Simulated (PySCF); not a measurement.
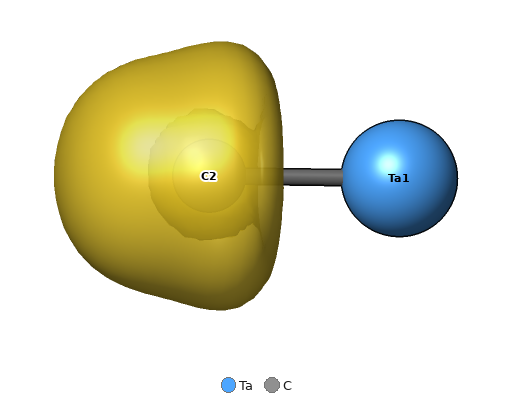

Figure 1: TaC (doublet). Isosurface of the electron localisation function at 0.75 (yellow), seen from one side. Core shells and regions of very low density are left out.

Core potentials replace the inner electrons of Ta.

The calculation used PySCF, PBE0/cc-pVDZ(-PP), non-relativistic Hamiltonian with scalar-relativistic core potentials where named, at a bond length of 1.729 Å.

Question: Describe the localisation domains.

Answer: The surface consists of one ring or bowl of non-bonding electrons around C.

Values along some short contacts:
C–Ta (1.73 Å): the ELF peaks at about 0.70 in the valence shell of C, 0.6 Å from its nucleus, and is about 0.45 at the midpoint.
